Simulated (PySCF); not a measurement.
**C3H6B2: core binding energies at several levels of theory**

How much do the core binding energies of C3H6B2 (`BBC1C=C1`) depend on the level of theory, and what does each level cost?

Computed with PySCF 2.14.0, with density-fitted response routines of our own, on a single molecule in the gas phase. Atoms count from 0, in the outputs and in this text.

## (1) The molecule as given

11 atoms, charge 0, multiplicity 1; geometry from: GFN2-xTB. The atoms were then displaced at random by about 0.01 Å, so the start is not that level's minimum.

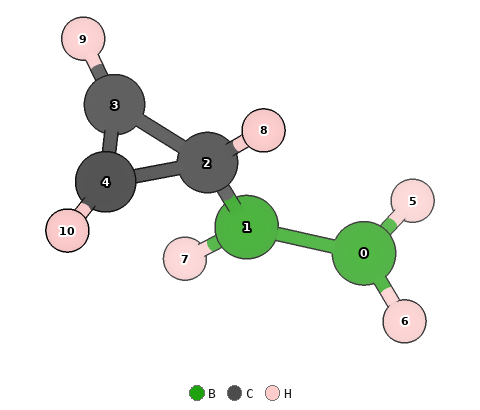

As it starts; boron green, carbon dark grey, hydrogen pink, atoms numbered.

## (2) Relaxing the molecule at PBE0-D3(BJ)/def2-SVP

What the job is given:

```
{"job": {"xc": "PBE0", "basis": "def2-SVP", "d3": "d3bj", "grid": 1, "shake": 0.01, "kind": "geom"}, "charge": 0, "multiplicity": 1}
B      2.248570     0.349010     0.133180
B      0.736240     0.025260    -0.438940
C     -0.565120    -0.012390     0.417060
C     -1.878830     0.326460    -0.188960
C     -1.720540    -0.931570     0.038780
H      2.655820     1.471900     0.154900
H      2.979820    -0.450120     0.519630
H      0.583330    -0.207030    -1.584540
H     -0.471990     0.207960     1.514330
H     -2.501420     1.139490    -0.510440
H     -2.027760    -1.944800     0.069060
```

Launch:

```
$ OMP_NUM_THREADS=1 python probes_run.py task.json out
```

The driver reads the jobs from task.json and runs them one after another.

What it wrote:

```text
step   0  E = -167.13165370  max force = 0.025169
step   1  E = -167.13653379  max force = 0.008017
step   2  E = -167.13668045  max force = 0.001818
step   3  E = -167.13670771  max force = 0.001517
step   4  E = -167.13672307  max force = 0.000652
step   5  E = -167.13672933  max force = 0.000491
step   6  E = -167.13673043  max force = 0.000317
optimisation converged
```

It took 18 s on 1 thread of Arm Neoverse V2, shared host; peak memory 0.4 GiB.

Step by step:

```tsv
step	energy from step 0 (eV)	largest force component (eV/Å)
0	0.0000	1.2942
1	-0.1328	0.4123
2	-0.1368	0.0935
3	-0.1375	0.0780
4	-0.1379	0.0335
5	-0.1381	0.0252
6	-0.1381	0.0163
```

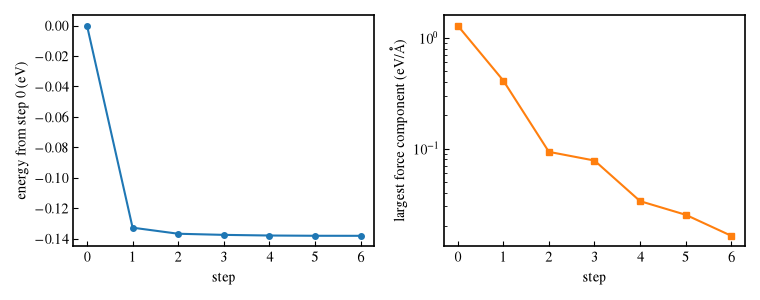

Energy and force, step by step.

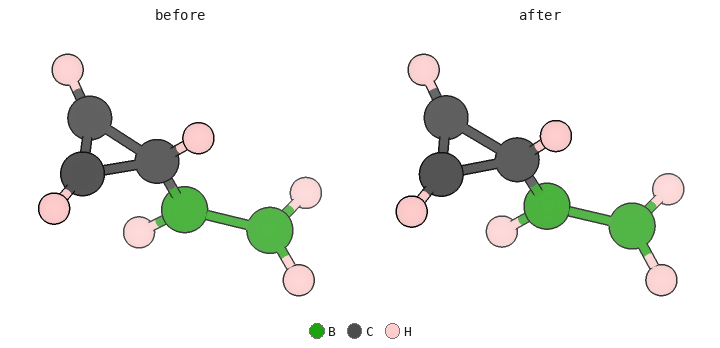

Before and after, at one scale.

Close pairs (by a distance rule), those that changed most:

```tsv
bond	before (Å)	after (Å)	change (Å)
B0–H6	1.150	1.214	+0.064
C2–C3	1.486	1.537	+0.051
B1–H7	1.179	1.222	+0.043
C4–H10	1.059	1.086	+0.026
C2–H8	1.123	1.102	-0.021
B0–H5	1.195	1.214	+0.019
C2–C4	1.524	1.537	+0.013
C3–H9	1.073	1.086	+0.012
```

The final coordinates are the input of the step that follows.

```tsv
at the end point	value
point group (found at 0.08 Å tolerance)	Cs
rotational constants (GHz, main isotopes)	18.660, 2.738, 2.634
dipole moment (D)	1.63
```

## (3) Core-electron binding energies: SCAN, X2C

What the job is given:

```
{"job": {"kind": "xps"}, "charge": 0, "multiplicity": 1}
B      2.603931     0.501739     0.239740
B      1.076781     0.132108    -0.282640
C     -0.234713     0.055918     0.537603
C     -1.582628     0.366317    -0.131945
C     -1.372236    -0.878458     0.096096
H      3.034885     1.636649     0.230721
H      3.388077    -0.351950     0.601414
H      0.975894    -0.110588    -1.476135
H     -0.189322     0.262833     1.619380
H     -2.189551     1.191483    -0.491315
H     -1.663476    -1.924152     0.085233
```

Method: delta-SCF UKS SCAN, pcX-2 on the ionised atom, pcseg-1 elsewhere, spin-free X2C.

What it wrote:

```text
ground state, core basis on atom 0 (B), 131 functions
  cycle   1  E = -167.36290459  |g| = 3.60e-01
  cycle   2  E = -167.34948886  |g| = 4.29e-01
  cycle   3  E = -167.40395013  |g| = 7.15e-02
  cycle   4  E = -167.40530803  |g| = 1.95e-02
  cycle   5  E = -167.40541309  |g| = 5.16e-03
  cycle   6  E = -167.40541762  |g| = 3.11e-03
  cycle   7  E = -167.40541982  |g| = 1.28e-03
  cycle   8  E = -167.40542057  |g| = 5.65e-04
  cycle   9  E = -167.40542110  |g| = 5.03e-05
  E(ground) = -167.41395022 Eh
hole in B 1s of atom 0
  cycle   1  E = -159.80871623  |g| = 1.14e+00
  cycle   2  E = -157.69050350  |g| = 1.97e+00
  cycle   3  E = -159.97268951  |g| = 5.82e-01
  cycle   4  E = -160.09052407  |g| = 4.39e-01
  cycle   5  E = -160.21125580  |g| = 1.33e-01
  cycle   6  E = -160.17466546  |g| = 2.64e-01
  cycle   7  E = -160.21160511  |g| = 1.67e-01
  cycle   8  E = -160.22318316  |g| = 1.20e-01
  cycle   9  E = -160.22691415  |g| = 9.87e-02
  cycle  10  E = -160.23373396  |g| = 4.04e-02
  cycle  11  E = -160.23491614  |g| = 1.53e-02
  cycle  12  E = -160.23507510  |g| = 5.81e-03
  cycle  13  E = -160.23510198  |g| = 1.83e-03
  cycle  14  E = -160.23510353  |g| = 8.47e-04
  cycle  15  E = -160.23510415  |g| = 3.91e-04
  E(ion) = -160.24292061 Eh   <S^2> = 1.2491   hole on atom = 1.000   binding energy = 195.134 eV
ground state, core basis on atom 1 (B), 131 functions
  cycle   1  E = -167.40600650  |g| = 4.83e-02
  cycle   2  E = -167.40594782  |g| = 2.59e-02
  cycle   3  E = -167.40607579  |g| = 1.61e-02
  cycle   4  E = -167.40615602  |g| = 3.87e-03
  cycle   5  E = -167.40615977  |g| = 5.92e-04
  cycle   6  E = -167.40616037  |g| = 3.48e-04
  E(ground) = -167.41466558 Eh
hole in B 1s of atom 1
  cycle   1  E = -159.82486955  |g| = 1.16e+00
  cycle   2  E = -157.97856195  |g| = 1.93e+00
  cycle   3  E = -160.02316013  |g| = 5.75e-01
  cycle   4  E = -160.21974827  |g| = 2.04e-01
  cycle   5  E = -160.24192372  |g| = 6.34e-02
  cycle   6  E = -160.24409414  |g| = 3.46e-02
  cycle   7  E = -160.24489673  |g| = 1.08e-02
  cycle   8  E = -160.24498965  |g| = 5.55e-03
  cycle   9  E = -160.24502149  |g| = 3.30e-03
  cycle  10  E = -160.24503151  |g| = 3.15e-03
  cycle  11  E = -160.24504027  |g| = 6.64e-04
  cycle  12  E = -160.24504053  |g| = 2.39e-04
  E(ion) = -160.25301197 Eh   <S^2> = 0.8079   hole on atom = 1.000   binding energy = 194.879 eV
ground state, core basis on atom 2 (C), 131 functions
  cycle   1  E = -167.41524160  |g| = 5.78e-02
  cycle   2  E = -167.41515905  |g| = 2.35e-02
  cycle   3  E = -167.41512749  |g| = 2.57e-02
  cycle   4  E = -167.41531916  |g| = 1.94e-03
  cycle   5  E = -167.41532081  |g| = 8.13e-04
  cycle   6  E = -167.41532020  |g| = 2.52e-04
  E(ground) = -167.42269226 Eh
hole in C 1s of atom 2
  cycle   1  E = -156.16017030  |g| = 1.51e+00
  cycle   2  E = -155.23978922  |g| = 1.98e+00
  cycle   3  E = -156.67198787  |g| = 3.84e-01
  cycle   4  E = -156.72869019  |g| = 1.30e-01
  cycle   5  E = -156.73649247  |g| = 4.28e-02
  cycle   6  E = -156.73743575  |g| = 7.69e-03
  cycle   7  E = -156.73748041  |g| = 3.98e-03
  cycle   8  E = -156.73748875  |g| = 3.66e-03
  cycle   9  E = -156.73749600  |g| = 1.86e-03
  cycle  10  E = -156.73750034  |g| = 3.80e-04
  E(ion) = -156.74335338 Eh   <S^2> = 0.7736   hole on atom = 1.000   binding energy = 290.600 eV
ground state, core basis on atom 3 (C), 131 functions
  cycle   1  E = -167.41726995  |g| = 5.81e-02
  cycle   2  E = -167.41705181  |g| = 3.43e-02
  cycle   3  E = -167.41683548  |g| = 4.44e-02
  cycle   4  E = -167.41733719  |g| = 7.72e-03
  cycle   5  E = -167.41735436  |g| = 5.97e-04
  cycle   6  E = -167.41735356  |g| = 1.59e-04
  E(ground) = -167.42494555 Eh
hole in C 1s of atom 3
  cycle   1  E = -156.14052881  |g| = 1.51e+00
  cycle   2  E = -153.34513566  |g| = 2.40e+00
  cycle   3  E = -155.75384810  |g| = 1.14e+00
  cycle   4  E = -156.70328164  |g| = 2.05e-01
  cycle   5  E = -156.69950969  |g| = 2.29e-01
  cycle   6  E = -156.72410185  |g| = 3.20e-02
  cycle   7  E = -156.72475410  |g| = 1.21e-02
  cycle   8  E = -156.72489980  |g| = 7.21e-03
  cycle   9  E = -156.72496056  |g| = 4.23e-03
  cycle  10  E = -156.72499718  |g| = 3.17e-03
  cycle  11  E = -156.72501473  |g| = 1.52e-03
  cycle  12  E = -156.72501991  |g| = 7.59e-04
  cycle  13  E = -156.72502179  |g| = 3.17e-04
  E(ion) = -156.73162476 Eh   <S^2> = 0.8281   hole on atom = 1.000   binding energy = 290.980 eV
```

It took 19 s on 1 thread of Arm Neoverse V2, shared host; peak memory 0.47 GiB.

Binding energies by hole, beside the orbital energy of the ground state; the difference holds orbital relaxation and, for a density functional, its self-interaction error:

```tsv
hole	stands for	environment	ΔSCF (eV)	−ε (eV)	⟨S²⟩
B1s on B0	B0	boron bonded to B, 2 H	195.13 (doubtful)	179.8	1.249
B1s on B1	B1	boron bonded to C, B, H	194.88	179.4	0.808
C1s on C2	C2	three-membered-ring carbon	290.60	273.9	0.774
C1s on C3	C3, C4	alkene CH	290.98	274.5	0.828
```

Each hole run stands for the others of its class of like atoms.

Doubtful: the ion did not converge, its hole moved, or its ⟨S²⟩ is well above 0.75.

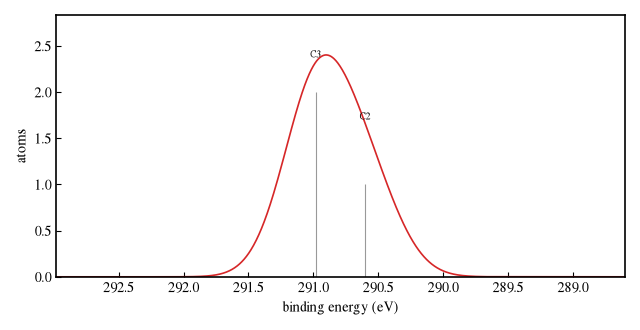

The C1s photoelectron lines, weighted by the number of atoms. Lines are broadened to a width of 0.60 eV (Gaussian).

## (4) X-ray photoelectron lines: B3LYP, X2C

Settings changed since step 3:

```diff
@@ -1,2 +1,2 @@
-{"job": {"kind": "xps"}, "charge": 0, "multiplicity": 1}
+{"job": {"kind": "xps", "xc": "B3LYP"}, "charge": 0, "multiplicity": 1}
 B      2.603931     0.501739     0.239740
```

Method: delta-SCF UKS B3LYP, pcX-2 on the ionised atom, pcseg-1 elsewhere, spin-free X2C.

What it wrote:

```text
ground state, core basis on atom 0 (B), 131 functions
  cycle   1  E = -167.49493356  |g| = 2.97e-01
  cycle   2  E = -167.49621013  |g| = 3.07e-01
  cycle   3  E = -167.52377922  |g| = 5.79e-02
  cycle   4  E = -167.52456978  |g| = 1.68e-02
  cycle   5  E = -167.52464844  |g| = 3.14e-03
  cycle   6  E = -167.52465100  |g| = 1.19e-03
  cycle   7  E = -167.52465063  |g| = 1.92e-04
  E(ground) = -167.52511592 Eh
hole in B 1s of atom 0
  cycle   1  E = -159.91321312  |g| = 1.14e+00
  cycle   2  E = -158.01336998  |g| = 1.89e+00
  cycle   3  E = -160.10426860  |g| = 5.61e-01
  cycle   4  E = -160.31402227  |g| = 1.65e-01
  cycle   5  E = -160.32352632  |g| = 1.09e-01
  cycle   6  E = -160.33155385  |g| = 2.59e-02
  cycle   7  E = -160.33206075  |g| = 2.56e-02
  cycle   8  E = -160.33262689  |g| = 1.91e-02
  cycle   9  E = -160.33296043  |g| = 1.34e-02
  cycle  10  E = -160.33309624  |g| = 3.79e-03
  cycle  11  E = -160.33310895  |g| = 1.56e-03
  cycle  12  E = -160.33311062  |g| = 3.70e-04
  E(ion) = -160.33359899 Eh   <S^2> = 1.0418   hole on atom = 1.000   binding energy = 195.691 eV
ground state, core basis on atom 1 (B), 131 functions
  cycle   1  E = -167.52539036  |g| = 3.14e-02
  cycle   2  E = -167.52539624  |g| = 6.20e-03
  cycle   3  E = -167.52539622  |g| = 6.13e-03
  cycle   4  E = -167.52540888  |g| = 1.05e-03
  cycle   5  E = -167.52540869  |g| = 3.22e-04
  E(ground) = -167.52581836 Eh
hole in B 1s of atom 1
  cycle   1  E = -159.92951319  |g| = 1.16e+00
  cycle   2  E = -158.20401469  |g| = 1.87e+00
  cycle   3  E = -160.14518427  |g| = 5.64e-01
  cycle   4  E = -160.33812666  |g| = 1.55e-01
  cycle   5  E = -160.35023229  |g| = 5.15e-02
  cycle   6  E = -160.35177078  |g| = 8.36e-03
  cycle   7  E = -160.35183587  |g| = 4.14e-03
  cycle   8  E = -160.35185210  |g| = 2.84e-03
  cycle   9  E = -160.35185981  |g| = 1.31e-03
  cycle  10  E = -160.35186391  |g| = 6.21e-04
  cycle  11  E = -160.35186454  |g| = 3.36e-04
  E(ion) = -160.35227719 Eh   <S^2> = 0.7714   hole on atom = 1.000   binding energy = 195.202 eV
ground state, core basis on atom 2 (C), 131 functions
  cycle   1  E = -167.53228361  |g| = 4.26e-02
  cycle   2  E = -167.53224606  |g| = 1.95e-02
  cycle   3  E = -167.53227367  |g| = 1.65e-02
  cycle   4  E = -167.53234157  |g| = 1.48e-03
  cycle   5  E = -167.53234171  |g| = 4.68e-04
  E(ground) = -167.53277707 Eh
hole in C 1s of atom 2
  cycle   1  E = -156.28171976  |g| = 1.52e+00
  cycle   2  E = -155.54787241  |g| = 1.90e+00
  cycle   3  E = -156.80957821  |g| = 3.07e-01
  cycle   4  E = -156.84598812  |g| = 9.35e-02
  cycle   5  E = -156.85010278  |g| = 2.50e-02
  cycle   6  E = -156.85043269  |g| = 2.85e-03
  cycle   7  E = -156.85044000  |g| = 1.16e-03
  cycle   8  E = -156.85044206  |g| = 4.40e-04
  E(ion) = -156.85088377 Eh   <S^2> = 0.7612   hole on atom = 1.000   binding energy = 290.669 eV
ground state, core basis on atom 3 (C), 131 functions
  cycle   1  E = -167.53456150  |g| = 4.48e-02
  cycle   2  E = -167.53438356  |g| = 3.28e-02
  cycle   3  E = -167.53446487  |g| = 2.71e-02
  cycle   4  E = -167.53464196  |g| = 4.42e-03
  cycle   5  E = -167.53464776  |g| = 3.53e-04
  E(ground) = -167.53497577 Eh
hole in C 1s of atom 3
  cycle   1  E = -156.26215968  |g| = 1.52e+00
  cycle   2  E = -154.13076280  |g| = 2.28e+00
  cycle   3  E = -156.56313488  |g| = 6.18e-01
  cycle   4  E = -156.77228985  |g| = 3.64e-01
  cycle   5  E = -156.82382797  |g| = 1.60e-01
  cycle   6  E = -156.83563519  |g| = 1.98e-02
  cycle   7  E = -156.83593138  |g| = 6.44e-03
  cycle   8  E = -156.83598579  |g| = 2.72e-03
  cycle   9  E = -156.83600531  |g| = 1.65e-03
  cycle  10  E = -156.83601649  |g| = 7.47e-04
  cycle  11  E = -156.83601812  |g| = 2.64e-04
  E(ion) = -156.83626133 Eh   <S^2> = 0.7808   hole on atom = 1.000   binding energy = 291.127 eV
```

Run time: 18 s. Hardware: 1 thread of Arm Neoverse V2, shared host; peak memory 0.49 GiB.

Binding energies by hole, beside the orbital energy of the ground state; the difference holds orbital relaxation and, for a density functional, its self-interaction error:

```tsv
hole	stands for	environment	ΔSCF (eV)	−ε (eV)	⟨S²⟩
B1s on B0	B0	boron bonded to B, 2 H	195.69 (doubtful)	183.4	1.042
B1s on B1	B1	boron bonded to C, B, H	195.20	183.0	0.771
C1s on C2	C2	three-membered-ring carbon	290.67	277.2	0.761
C1s on C3	C3, C4	alkene CH	291.13	277.8	0.781
```

Each hole run stands for the others of its class of like atoms.

Doubtful: the ion did not converge, its hole moved, or its ⟨S²⟩ is well above 0.75.

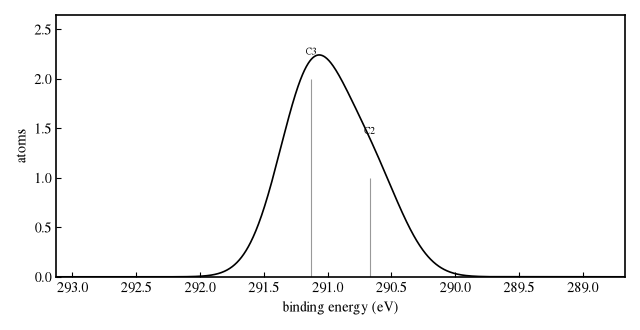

The C1s photoelectron lines, weighted by the number of atoms. Lines are broadened to a width of 0.60 eV (Gaussian).

## (5) X-ray photoelectron lines: PBE0, X2C

Settings changed since step 4:

```diff
@@ -1,2 +1,2 @@
-{"job": {"kind": "xps", "xc": "B3LYP"}, "charge": 0, "multiplicity": 1}
+{"job": {"kind": "xps", "xc": "PBE0"}, "charge": 0, "multiplicity": 1}
 B      2.603931     0.501739     0.239740
```

With the program's defaults for keys left out, this is: delta-SCF UKS PBE0, pcX-2 on the ionised atom, pcseg-1 elsewhere, spin-free X2C.

What it wrote:

```text
ground state, core basis on atom 0 (B), 131 functions
  cycle   1  E = -167.26242205  |g| = 2.66e-01
  cycle   2  E = -167.26842735  |g| = 2.46e-01
  cycle   3  E = -167.28600361  |g| = 5.12e-02
  cycle   4  E = -167.28661520  |g| = 1.49e-02
  cycle   5  E = -167.28667633  |g| = 2.47e-03
  cycle   6  E = -167.28667884  |g| = 8.13e-04
  cycle   7  E = -167.28667845  |g| = 1.83e-04
  E(ground) = -167.28712158 Eh
hole in B 1s of atom 0
  cycle   1  E = -159.69885146  |g| = 1.15e+00
  cycle   2  E = -157.95399686  |g| = 1.80e+00
  cycle   3  E = -159.89013316  |g| = 5.58e-01
  cycle   4  E = -160.09915309  |g| = 1.47e-01
  cycle   5  E = -160.10886645  |g| = 1.06e-01
  cycle   6  E = -160.11611749  |g| = 3.70e-02
  cycle   7  E = -160.11704042  |g| = 3.27e-02
  cycle   8  E = -160.11807770  |g| = 2.39e-02
  cycle   9  E = -160.11864141  |g| = 1.53e-02
  cycle  10  E = -160.11880161  |g| = 3.42e-03
  cycle  11  E = -160.11881465  |g| = 2.54e-03
  cycle  12  E = -160.11881950  |g| = 5.64e-04
  cycle  13  E = -160.11881995  |g| = 3.00e-04
  E(ion) = -160.11927470 Eh   <S^2> = 1.1097   hole on atom = 1.000   binding energy = 195.047 eV
ground state, core basis on atom 1 (B), 131 functions
  cycle   1  E = -167.28740970  |g| = 4.41e-02
  cycle   2  E = -167.28741413  |g| = 4.64e-03
  cycle   3  E = -167.28741304  |g| = 4.89e-03
  cycle   4  E = -167.28742014  |g| = 7.44e-04
  cycle   5  E = -167.28742014  |g| = 1.69e-04
  E(ground) = -167.28783406 Eh
hole in B 1s of atom 1
  cycle   1  E = -159.71516684  |g| = 1.16e+00
  cycle   2  E = -158.11925720  |g| = 1.79e+00
  cycle   3  E = -159.92893487  |g| = 5.64e-01
  cycle   4  E = -160.12468921  |g| = 1.37e-01
  cycle   5  E = -160.13447318  |g| = 5.10e-02
  cycle   6  E = -160.13595438  |g| = 1.11e-02
  cycle   7  E = -160.13605093  |g| = 7.11e-03
  cycle   8  E = -160.13609930  |g| = 3.00e-03
  cycle   9  E = -160.13612206  |g| = 1.97e-03
  cycle  10  E = -160.13613229  |g| = 1.39e-03
  cycle  11  E = -160.13613526  |g| = 3.27e-04
  E(ion) = -160.13654615 Eh   <S^2> = 0.7872   hole on atom = 1.000   binding energy = 194.596 eV
ground state, core basis on atom 2 (C), 131 functions
  cycle   1  E = -167.29554576  |g| = 5.85e-02
  cycle   2  E = -167.29553057  |g| = 1.67e-02
  cycle   3  E = -167.29552742  |g| = 1.71e-02
  cycle   4  E = -167.29559978  |g| = 9.51e-04
  cycle   5  E = -167.29560027  |g| = 2.93e-04
  E(ground) = -167.29603833 Eh
hole in C 1s of atom 2
  cycle   1  E = -156.06354250  |g| = 1.52e+00
  cycle   2  E = -155.48809902  |g| = 1.77e+00
  cycle   3  E = -156.59269940  |g| = 2.96e-01
  cycle   4  E = -156.62771424  |g| = 8.20e-02
  cycle   5  E = -156.63089693  |g| = 2.16e-02
  cycle   6  E = -156.63114706  |g| = 2.94e-03
  cycle   7  E = -156.63115734  |g| = 1.27e-03
  cycle   8  E = -156.63115999  |g| = 4.74e-04
  E(ion) = -156.63159077 Eh   <S^2> = 0.7649   hole on atom = 1.000   binding energy = 290.194 eV
ground state, core basis on atom 3 (C), 131 functions
  cycle   1  E = -167.29732175  |g| = 6.02e-02
  cycle   2  E = -167.29720766  |g| = 2.82e-02
  cycle   3  E = -167.29715825  |g| = 3.15e-02
  cycle   4  E = -167.29739960  |g| = 4.31e-03
  cycle   5  E = -167.29740398  |g| = 2.57e-04
  E(ground) = -167.29771906 Eh
hole in C 1s of atom 3
  cycle   1  E = -156.04438258  |g| = 1.52e+00
  cycle   2  E = -154.59830315  |g| = 2.09e+00
  cycle   3  E = -156.47056827  |g| = 4.63e-01
  cycle   4  E = -156.58201414  |g| = 2.61e-01
  cycle   5  E = -156.61161214  |g| = 1.14e-01
  cycle   6  E = -156.61768751  |g| = 1.41e-02
  cycle   7  E = -156.61790206  |g| = 6.14e-03
  cycle   8  E = -156.61799287  |g| = 3.84e-03
  cycle   9  E = -156.61804482  |g| = 2.53e-03
  cycle  10  E = -156.61806946  |g| = 1.28e-03
  cycle  11  E = -156.61807156  |g| = 3.37e-04
  E(ion) = -156.61829672 Eh   <S^2> = 0.7962   hole on atom = 1.000   binding energy = 290.602 eV
```

Run time: 18 s. Hardware: 1 thread of Arm Neoverse V2, shared host; peak memory 0.48 GiB.

The holes in one table. −ε is the ground-state orbital energy:

```tsv
hole	stands for	environment	ΔSCF (eV)	−ε (eV)	⟨S²⟩
B1s on B0	B0	boron bonded to B, 2 H	195.05 (doubtful)	184.4	1.110
B1s on B1	B1	boron bonded to C, B, H	194.60	184.0	0.787
C1s on C2	C2	three-membered-ring carbon	290.19	278.7	0.765
C1s on C3	C3, C4	alkene CH	290.60	279.2	0.796
```

Each hole run stands for the others of its class of like atoms.

Doubtful: the ion did not converge, its hole moved, or its ⟨S²⟩ is well above 0.75.

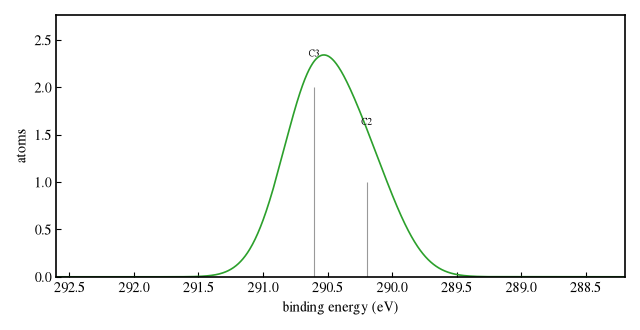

The C1s photoelectron lines, weighted by the number of atoms. Lines are broadened to a width of 0.60 eV (Gaussian).

[end of part 1 of 3]
